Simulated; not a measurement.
## From PBEsol to G0W0: Si2MoN4 (MoSi2N4-type monolayer)

Wanted: the fundamental gap of Si2MoN4 (MoSi2N4-type monolayer) with a many-body correction, and what it costs.

Calculated with an electronic-structure code; PBEsol, then G0W0 on it, plane waves, PAW.

**1. Set-up**

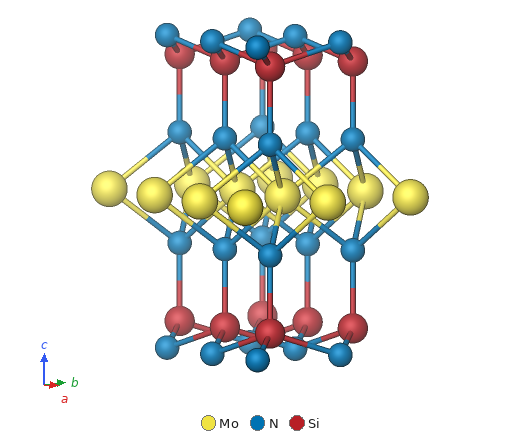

Start, viewed from the side, with the c axis up; molybdenum yellow, nitrogen blue, silicon red. 3×2×1 cells are drawn. Bonds to atoms that aren't drawn are left out. Some periodic images of atoms are drawn too.

The cell holds 7 atoms: 1 Mo, 4 N and 2 Si. Cell: a = 2.890 Å, b = 2.890 Å, c = 37.100 Å, α = 90.0°, β = 90.0°, γ = 120.0°. Vacuum lies along c.

The structure was relaxed with PBEsol. The runs that relaxed it are not among those shown. The default PAW set here is soft_2. Its files were made with PBE. The Coulomb interaction is cut off across the vacuum.

**2. The PBEsol band structure**

Levels along a band path, at the cheap level, show where the edges lie and whether the meshes to come will hold them.

This step: DFT, PBEsol, plane waves, PAW.

Input file input.yaml:

```yaml
crystal:
  lattice:
    - [2.8898995582, 0.0, 0.0]
    - [-1.4449497791, 2.5027264318, 0.0]
    - [0.0, 0.0, 37.1]
  atoms:
    - { symbol: Mo, position: [0.0, 0.0, 0.5] }
    - { symbol: "N", position: [0.3333333333, 0.6666666667, 0.5332982287] }
    - { symbol: "N", position: [0.3333333333, 0.6666666667, 0.4667017713] }
    - { symbol: Si, position: [0.3333333333, 0.6666666667, 0.5802011075] }
    - { symbol: Si, position: [0.3333333333, 0.6666666667, 0.4197988925] }
    - { symbol: "N", position: [0.6666666667, 0.3333333333, 0.5939103712] }
    - { symbol: "N", position: [0.6666666667, 0.3333333333, 0.4060896288] }
  periodic: [true, true, false]
kpoints:
  mp_grid: { grid: [9, 9, 1] }
  band_path:
    path:
      - [0, 0, 0]
      - [0.5, 0, 0]
      - [0.3333333333333, 0.3333333333333, 0]
      - [0, 0, 0]
    npoints: 10
hamiltonian:
  xc: pbesol
scf:
  occupations: { method: fermi_dirac, width: 0.02 }
  n_extra_bands: 6
output:
  eigenvalues: true
  write_density: true
  write_potential: true
  elf: true
  volumetric_format: npy
```

Command:

```
$ dft run input.yaml --threads 3 --pin off --max-ram 92160MiB --backend cuda --events-out ev --progress --plain --runs-dir out --devices 1 --max-vram 13GiB
```

Numbers of over 12 decimals in the logs are rounded to 6 here.

Log:

```text
scf.n_extra_bands = 6 over 21 filled bands (N_el = 42.0): the run solves 27 bands
GPUs: using 1 of 1 available (devices: 1).
Engine: dft, x86_64-unknown-linux-gnu
Pseudopotentials: kind: paw
Pseudopotential: Mo, paw, valence charge 14, recommended cutoff 420 eV (normal), Mo.paw
Pseudopotential: N, paw, valence charge 5, recommended cutoff 420 eV (normal), N.paw
Pseudopotential: Si, paw, valence charge 4, recommended cutoff 420 eV (normal), Si.paw
Functional definition: PBEsol
  exchange = pbesol_x
  correlation = pbesol_c
device memory: the entry about to start is reckoned to put 2.0 GiB on a device that reports 38.4 GiB free (of which the cap on the GPU budget leaves the run 13.0 GiB)
GPU FFT provider: cuFFT
GPU libraries: cuBLAS 13.8.2, cuFFT 12.4.0, cuSOLVER 12.3.4
Crystal: 7 atoms, lattice volume = 268.330 Å³
Basis set: ecut = 420 eV, 5259 PW (Γ)
Bands: 27, of which v1, the nominal top of the filled ones, is band 21 counted from 1 (20 counted from 0)
Symmetry: 12 space group operations
Space group: P-6m2 (ITA 187), of the structure as read, at distance tolerance 6.4e-5 Å
k-points: 12 of 81 (time reversal used)
Non-local potential: Mo, projectors of the file, l = 0: 3, l = 1: 2, l = 2: 2, l = 3: 1
Non-local potential: N, projectors of the file, l = 0: 2, l = 1: 2, l = 2: 1
Non-local potential: Si, projectors of the file, l = 0: 2, l = 1: 2, l = 2: 2
PAW form: soft (Blöchl's): semilocal exchange-correlation on the pseudo side does not see the compensation charge
PAW frozen core: Mo, regenerated for the run's functional, and the local potential with it (the file was generated under x = pbe(κ = 0.804, μ = 0.219515), c = pbe(β = 0.066725))
PAW frozen core: N, regenerated for the run's functional, and the local potential with it (the file was generated under x = pbe(κ = 0.804, μ = 0.219515), c = pbe(β = 0.066725))
PAW frozen core: Si, regenerated for the run's functional, and the local potential with it (the file was generated under x = pbe(κ = 0.804, μ = 0.219515), c = pbe(β = 0.066725))
PAW one-centre angular grid: Mo, 590 points (default); XC on 64 Gauss nodes
PAW one-centre angular grid: N, 110 points (default); XC on 64 Gauss nodes
PAW one-centre angular grid: Si, 110 points (default); XC on 64 Gauss nodes
Initial density: superposition of atomic densities (neutral atoms: chi_scale 0, normalization atom), corrected by the library's trained network
Initial wavefunctions: pseudopotential atomic-orbital guess
GPU buffer pool allocated for 100000 grid points (all kernels)
GPU transforms: local potential and band sums: pruned to the plane-wave sphere, on 20×20×250
Functional: x = pbesol(κ = 0.804, μ = 0.123457), c = pbesol(β = 0.046)
SCF iter   1: F=—  HF=-7661.919650 eV  |F-HF|=—  |Δ(HF+E_count)|=         —  Δρ=6.80e-3  dr2=1.10e-1  ethr=1.77e-3  ⟨swp⟩=15.6  Hψ=2990  notcnv=0
preconditioner: auto → Resta (q_TF=auto, 2.003 Å⁻¹)  ε∞=2.3  [insulator: Δε(μ)=1.755 eV  Ē_g=11.446 eV  σ=0.020 eV  W_gap=1.00  n_scr=22 (ndim 8)  ℏωp=13.2 eV  f_vac=0.722  D(μ)=0.00/eV (n_scr^D=0)  ε∞_Penn≈2.3  vacuum switching on, ρ_ref=9.5e-3 e/Å³]
SCF iter   2: F=—  HF=-7661.894968 eV  |F-HF|=—  |Δ(HF+E_count)|=   2.47e-2  Δρ=2.34e-3  dr2=1.37e-2  ethr=2.61e-4  ⟨swp⟩=3.4  Hψ=870  notcnv=0  defer=24
SCF iter   3: F=—  HF=-7661.895627 eV  |F-HF|=—  |Δ(HF+E_count)|=   6.59e-4  Δρ=1.43e-3  dr2=5.68e-3  ethr=3.27e-5  ⟨swp⟩=3.2  Hψ=790  notcnv=0  defer=24
SCF iter   4: F=—  HF=-7661.895546 eV  |F-HF|=—  |Δ(HF+E_count)|=   8.05e-5  Δρ=6.47e-4  dr2=6.49e-4  ethr=1.35e-5  ⟨swp⟩=2.6  Hψ=537  notcnv=0  defer=24
SCF iter   5: F=—  HF=-7661.896086 eV  |F-HF|=—  |Δ(HF+E_count)|=   5.39e-4  Δρ=1.99e-4  dr2=1.35e-4  ethr=1.55e-6  ⟨swp⟩=3.4  Hψ=733  notcnv=0  defer=24
SCF iter   6: F=—  HF=-7661.896076 eV  |F-HF|=—  |Δ(HF+E_count)|=   9.79e-6  Δρ=5.62e-5  dr2=1.03e-5  ethr=3.21e-7  ⟨swp⟩=3.1  Hψ=644  notcnv=0  defer=24
SCF iter   7: F=—  HF=-7661.895916 eV  |F-HF|=—  |Δ(HF+E_count)|=   1.60e-4  Δρ=1.81e-5  dr2=1.20e-6  ethr=2.45e-8  ⟨swp⟩=3.2  Hψ=729  notcnv=0  defer=24
SCF iter   8: F=-7661.895917 eV  HF=-7661.895917 eV  |F-HF|=1.75e-8  |Δ(HF+E_count)|=   8.87e-7  Δρ=5.06e-6  dr2=7.49e-8  ethr=2.38e-10  ⟨swp⟩=15.0  Hψ=1925  notcnv=0
SCF 1 converged in 8 iterations: F = -7661.895917 eV  dr2 = 7.49e-8
  greatest PAW one-centre occupation: 0.999 electrons in one spin orbital (limit 2), on the Mo atom at site 0 (counted from 0), in its partial waves of l = 0
device memory: the entry about to start is reckoned to put 2.3 GiB on a device that reports 39.7 GiB free (of which the cap on the GPU budget leaves the run 13.0 GiB)
NSCF: frozen V_eff on 31 k-points, pencils in batches of 32, up to order 120
WARN: The output density's exchange-correlation potential varies sharply where the density is thin. Do not read a vacuum level from v_tot or v_xc, or from such a field of the output density. On a cell that repeats whose density bears no net charge and no dipole along the vacuum's axis use v_es (v_loc + v_h of the components); under efield.dipole_correction with no amplitude use v_es + v_field, which holds any externa [...]
SCF converged after 8 iterations
Free energy (F): -7661.895917 eV
Harris-Foulkes:  -7661.895917 eV  (|F-HF|=1.75e-8)
Internal energy: -7661.895917 eV  (E = F + TS)
E sigma→0 (E₀):  -7661.895917 eV
Fermi energy:    -4.526948 eV
--- Per-component energies (eV) ---
  E_band       = -816.698212
  E_kinetic    = 1063.997816
  E_local      = -149067.112752  (includes V_loc(G=0)·N_el)
  E_nonlocal   = 374.318076
  E_hartree    = 73836.447060
  E_xc         = -535.408457
  E_vxc        = -633.553283  (∫ρ·V_xc dr)
  E_paw        = -4632.233245  (= ΣΔE_a)
  E_vpaw       = -227.245599  (= ΣTr[D̂ρ^β])
  E_aug_tail   = 0.000480  (compensation charges beyond the density's cutoff)
  E_ewald      = 71297.710290
  E_core_change = 0.384816  (= ΣΔE_core)
  E_smearing   = -0.000000  (= −TS)
  E_closure    = -0.000000  (closes the sum)
  Σ components = -7661.895917   (vs F -7661.895917, Δ=0.00e0)
--- Band table (eV; the first three rows and the last of 12) ---
  k-point 0: bands = [... 17 lower, -8.0332, -8.0332, -7.7588, -5.3841, -2.5572, -2.5572, -2.2696, -2.2696, ... 2 higher]
  k-point 1: bands = [... 17 lower, -8.2899, -8.2674, -7.5583, -5.6478, -2.7357, -2.6017, -2.3482, -1.9393, ... 2 higher]
  k-point 2: bands = [... 17 lower, -8.6903, -8.6165, -7.6874, -6.3897, -2.6622, -2.6462, -2.0682, -1.2382, ... 2 higher]
  k-point 11: bands = [... 17 lower, -8.4712, -8.0374, -7.6668, -5.7557, -3.6559, -1.2555, -0.3892, -0.3225, ... 2 higher]
```

Wall time 11 s (1 × NVIDIA H100 80GB HBM3 (shared by 6 runs) with 3 threads of AMD EPYC 7R13 (Zen 3), shared host); peak memory 0.96 GiB; 6 s of CPU time.

This step gave:

```
filled bands                    : 21
gap                             : 1.728 eV
valence top at                  : Γ
conduction bottom at            : K
least direct gap                : 2.100 eV
cell height                     : 37.1 Å
thickness between outer atoms   : 6.968 Å
ionisation potential (top face) : 5.384 eV
electron affinity (top face)    : 3.656 eV
```

The gap is indirect, with the least direct gap 0.37 eV higher.

Electronic bands along the path, in eV, zero at the top of the highest nominally filled band:

```tsv
point	band 18	band 19	band 20	band 21	band 22	band 23	band 24	band 25
Γ	-2.65	-2.65	-2.37	0.00	2.83	2.83	3.11	3.11
M	-2.80	-2.03	-1.97	-1.07	2.30	2.80	3.15	3.50
K	-3.09	-2.65	-2.28	-0.37	1.73	4.13	4.99	5.06
Γ	-2.65	-2.65	-2.37	0.00	2.83	2.83	3.11	3.11
```

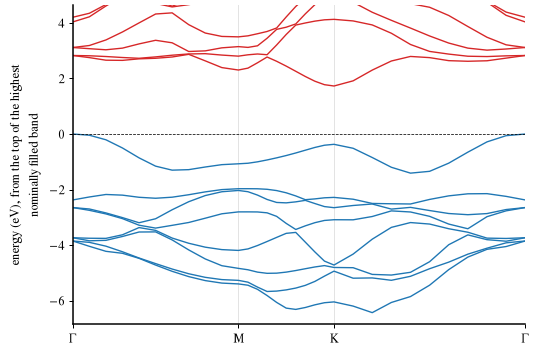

Electronic bands along the path; lines of filled and empty bands in two colours.

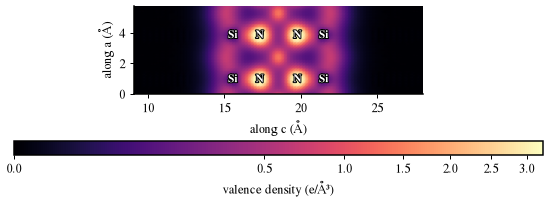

Valence density in the ca plane at fractional y = 0.667, with atoms of N and Si within 0.2 Å of it. It is the smooth field of the valence electrons, not physical close to the nuclei. The colour scale is stretched toward low values. The far vacuum is left out of the map.

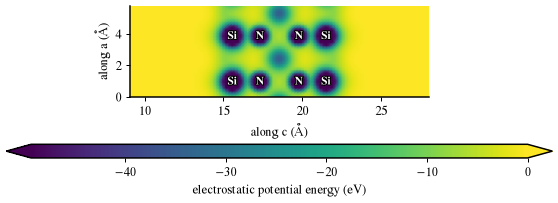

Electrostatic potential energy in the ca plane at fractional y = 0.667, with atoms of N and Si within 0.2 Å of it. With pseudopotentials it is smooth inside the atoms' cores, unlike the true potential. The far vacuum is left out of the map.

**3. One-shot GW**

G0W0 replaces the xc potential by the self-energy, built once from these orbitals. Only a window of levels is corrected, while the sums run over the empty bands that the input names.

This step: G0W0 on PBEsol, plane waves, PAW.

input.yaml, the sections that differ from step 2:

```yaml
kpoints:
  mp_grid: { grid: [9, 9, 1] }
scf:
  occupations: { method: fixed }
  convergence: { dr2_threshold: 1.0e-10 }
gw:
  n_empty_bands: 702
  ecut_chi: 110.0
  qp_bands: [v2, c2]
  qp_kpoints: band_edges
  screening: { model: contour_deformation }
# crystal, hamiltonian: as in step 2
# output: removed
```

Log:

```text
GPUs: using 1 of 1 available (devices: 1).
[...]
GPU FFT provider: cuFFT
GPU libraries: cuBLAS 13.8.2, cuFFT 12.4.0, cuSOLVER 12.3.4
Crystal: 7 atoms, lattice volume = 268.330 Å³
Basis set: ecut = 420 eV, 5259 PW (Γ)
Bands: 28, of which v1, the nominal top of the filled ones, is band 21 counted from 1 (20 counted from 0)
Symmetry: 12 space group operations
[...]
k-points: 12 of 81 (time reversal used)
[...]
GPU buffer pool allocated for 100000 grid points (all kernels)
[...]
SCF iter   1: F=—  HF=-7661.918892 eV  |F-HF|=—  |Δ(HF+E_count)|=         —  Δρ=6.74e-3  dr2=1.08e-1  ethr=1.77e-3  ⟨swp⟩=8.0  Hψ=2291  notcnv=0  defer=59
[...]
SCF iter  12: F=-7661.895917 eV  HF=-7661.895917 eV  |F-HF|=7.28e-11  |Δ(HF+E_count)|=  5.82e-11  Δρ=6.81e-8  dr2=1.37e-11  ethr=1.00e-12  ⟨swp⟩=22.1  Hψ=2092  notcnv=0
SCF 1 converged in 12 iterations: F = -7661.895917 eV  dr2 = 1.37e-11
[...]
NSCF: frozen V_eff on 12 k-points, pencils in batches of 32, up to order 112
the band table was solved once the SCF had ended and its energy, with any forces and stress, was formed, with the checks that follow a solve (2454 applications of the Hamiltonian). They found nothing against the state; the energy, forces and stress were not computed again (output.eigenvalues in the input reference)
[...]
NSCF: frozen V_eff on 12 k-points
G₀W₀ screening: q 1/12
[... further progress lines ...]
[...]
SCF converged after 12 iterations
Free energy (F): -7661.895917 eV
[...]
Internal energy: -7661.895917 eV  (E = F + TS)
E sigma→0 (E₀):  -7661.895917 eV
Fermi energy:    -5.384465 eV
[...]
--- Band table (eV; the first three rows and the last of 12) ---
  k-point 0: bands = [... 17 lower, -8.0336, -8.0336, -7.7592, -5.3845, -2.5576, -2.5576, -2.2700, -2.2700, ... 3 higher]
  k-point 1: bands = [... 17 lower, -8.2902, -8.2678, -7.5587, -5.6481, -2.7361, -2.6021, -2.3486, -1.9397, ... 3 higher]
  k-point 2: bands = [... 17 lower, -8.6907, -8.6169, -7.6879, -6.3901, -2.6625, -2.6465, -2.0685, -1.2386, ... 3 higher]
  k-point 11: bands = [... 17 lower, -8.4716, -8.0378, -7.6672, -5.7561, -3.6563, -1.2558, -0.3895, -0.3228, ... 3 higher]
  ° read free of the cell's end (the report's vacuum.weakly_bound_levels)
--- G₀W₀: contour deformation, 7 samples at zero and on the imaginary axis and 2 off it, 81 q-points, 702 empty bands' worth ---
  eigenvalues of the whole cell's RPA ε∞ on this k-mesh (on a slab, of 1 + 4πα/V) = 1.2054, 3.0864, 3.0864; static W/v taken at q = 0 is 0.506264
  gw.qp_kpoints: band_edges: 9 of 12 stored k-points solved, in 1 pass; an edge of the gap read off the rows below is read off those points alone
    valence top: of the k-points left out ik 7 came nearest to being solved in a further pass, in band 21 (counted from 1, as in the quasiparticle table): it holds the edge there only if its correction is more favourable than any solved in that band by at least 1.141 eV; those differ by 0.182 eV
    conduction bottom: of the k-points left out ik 9 came nearest to being solved in a further pass, in band 22 (counted from 1, as in the quasiparticle table): it holds the edge there only if its correction is more favourable than any solved in that band by at least 0.975 eV; those differ by 0.087 eV
    ik  band        ε_KS         Σx   Σc(E_QP)       V_xc       Z   E_QP_lin       E_QP  E_QP is
     0    20     -7.7592   -21.1349     3.2068   -17.2714  0.7551    -8.4250    -8.4158  root
     0    21     -5.3845   -20.9102     0.9082   -19.9155  0.7551    -5.4710    -5.4708  root
     0    22     -2.5576   -15.1575    -4.1587   -20.1780  0.7463    -1.6796    -1.6958  root
     0    23     -2.5576   -15.1575    -4.1587   -20.1780  0.7463    -1.6796    -1.6958  root
     1    20     -7.5587   -21.6048     3.1445   -17.9038  0.7543    -8.1213    -8.1151  root
     1    21     -5.6481   -20.9982     1.1028   -19.7902  0.7528    -5.7535    -5.7533  root
     1    22     -2.7361   -14.4333    -4.0932   -19.3726  0.7557    -1.8753    -1.8901  root
     1    23     -2.6021   -15.2737    -4.1829   -20.3219  0.7468    -1.7205    -1.7368  root
     2    20     -7.6879   -21.3843     3.1948   -17.5830  0.7530    -8.3023    -8.2943  root
     2    21     -6.3901   -20.5803     1.3249   -19.1293  0.7475    -6.5166    -6.5163  root
     2    22     -2.6625   -15.5961    -4.3171   -20.7970  0.7475    -1.7619    -1.7788  root
     2    23     -2.6465   -14.7195    -4.1430   -19.7097  0.7537    -1.7836    -1.7993  root
     3    20     -7.6046   -21.2444     3.2144   -17.3449  0.7531    -8.2998    -8.2896  root
     3    21     -6.6881   -20.2269     1.4554   -18.5837  0.7488    -6.8765    -6.8758  root
     3    22     -2.5524   -16.2477    -4.6457   -21.8199  0.7447    -1.6060    -1.6259  root
     3    23     -2.5149   -14.1809    -4.3670   -19.4266  0.7543    -1.6182    -1.6362  root
     4    20     -7.3938   -21.3645     3.2600   -17.3782  0.7539    -8.1310    -8.1200  root
     4    21     -6.4954   -20.0772     1.4078   -18.4425  0.7557    -6.7233    -6.7224  root
     4    22     -2.9733    -8.7151    -4.3331   -13.8971  0.7956    -2.1119    -2.1245  root
     4    23     -2.5353   -10.1447    -4.4395   -15.4915  0.7806    -1.6108    -1.6280  root
     5    20     -7.5563   -21.7738     3.1436   -18.1098  0.7531    -8.0820    -8.0767  root
     5    21     -6.1742   -20.8211     1.2954   -19.4051  0.7488    -6.2950    -6.2948  root
     5    22     -2.7646   -14.8622    -4.1262   -19.8361  0.7541    -1.9022    -1.9169  root
     5    23     -2.5632   -15.3576    -4.2600   -20.4869  0.7471    -1.6768    -1.6939  root
     8    20     -7.3875   -21.5169     3.2849   -17.5150  0.7532    -8.1149    -8.1045  root
     8    21     -6.2947   -20.6252     1.3381   -19.1181  0.7546    -6.4642    -6.4637  root
     8    22     -2.6604   -16.9426    -4.4691   -22.3246  0.7400    -1.7269    -1.7476  root
     8    23     -2.4178    -9.2696    -4.4959   -14.6379  0.7874    -1.5309    -1.5456  root
    10    20     -7.7315   -21.3901     3.3385   -17.3019  0.7503    -8.4937    -8.4813  root
    10    21     -6.1285   -20.8616     1.0992   -19.6656  0.7533    -6.2254    -6.2252  root
    10    22     -3.1347   -17.1684    -3.8883   -21.9242  0.7454    -2.2518    -2.2671  root
    10    23     -1.4414   -16.0769    -5.2867   -22.2815  0.7273    -0.4939    -0.5235  root
    11    20     -7.6672   -20.9708     3.0152   -17.2084  0.7530    -8.4265    -8.4144  root
    11    21     -5.7561   -20.7890     0.7318   -20.0124  0.7569    -5.8009    -5.8009  root
    11    22     -3.6563   -17.2374    -3.4619   -21.5390  0.7507    -2.8047    -2.8166  root
    11    23     -1.2558   -15.9516    -5.3571   -22.2124  0.7244    -0.3240    -0.3521  root
```

Elapsed: 2.6 min, on 1 × NVIDIA H100 80GB HBM3 (shared by 6 runs) with 3 threads; peak memory 3.1 GiB; 4.5 min of CPU time.

Numbers from this step:

| Property | Result |
| --- | --- |
| bands summed | 723 |
| plane waves in the screening matrix | 765 |
| q-points in the mesh | 81 |
| G0W0 gap on the mesh | 2.654 eV |
| k of the valence top | 0, 0, 0 |
| k of the conduction bottom | 0.3333, 0.3333, 0 |
| starting gap on the mesh | 1.728 eV |
| Z at the valence top | 0.7551 |
| Z at the conduction bottom | 0.7507 |
| least direct G0W0 gap on the computed points | 2.984 eV |

The gap on the mesh goes from 1.73 eV to 2.65 eV, a correction of +0.93 eV. Between the two edge states, bare exchange in place of the xc potential would open the gap by 5.30 eV, and correlation takes back 4.37 eV.

Limits: finite bands, cutoff and mesh; coarse mesh for a sheet; no spin-orbit coupling. v1 is the top filled band, c1 the lowest empty one. Levels before and after the correction, in eV, zero at the valence-band top of each column:

```tsv
	conduction bottom	valence top
Kohn-Sham	1.73	0.00
G0W0	2.65	0.00
```

```tsv
	level	occupation	energy (eV)
Kohn-Sham	Γ v2	2	-2.375
Kohn-Sham	Γ v1	2	0.000
Kohn-Sham	Γ c1-c2	0	2.827
Kohn-Sham	(0.333 0.333 0) v2	2	-2.283
Kohn-Sham	(0.333 0.333 0) v1	2	-0.372
Kohn-Sham	(0.333 0.333 0) c1	0	1.728
Kohn-Sham	(0.333 0.333 0) c2	0	4.129
G0W0	Γ v2	2	-2.945
G0W0	Γ v1	2	0.000
G0W0	Γ c1-c2	0	3.775
G0W0	(0.333 0.333 0) v2	2	-2.944
G0W0	(0.333 0.333 0) v1	2	-0.330
G0W0	(0.333 0.333 0) c1	0	2.654
G0W0	(0.333 0.333 0) c2	0	5.119
```

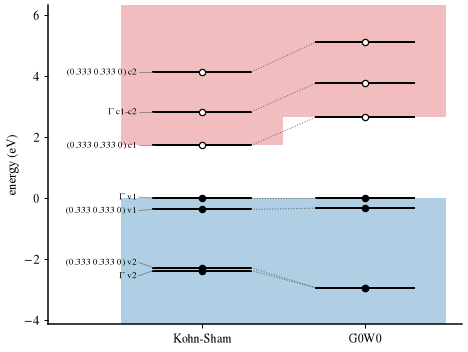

Levels before and after the correction. Shaded: valence and conduction bands. Filled marks are occupied levels, open marks empty ones.

(Part 1 of 2 ends here.)

[Paths, hosts, dates, memory and timing lines, banners, echoed tables and standing remarks are left out of the program output.]

[Logs are printed without paths, hosts, clocks, repeated set-up lines and the standing remarks that a program may print on its own settings, such as how far it seeks lower states.]

[Runs of the session that timed out or met a known fault of the program may be left out.]

[Cells called generated may have been cut or substituted from an entry of the Crystallography Open Database or the Materials Project.]

[Hosts, paths, dates, database ids (printed as entryN), source tags and the programs' standing remarks are cut or masked in the printed files.]
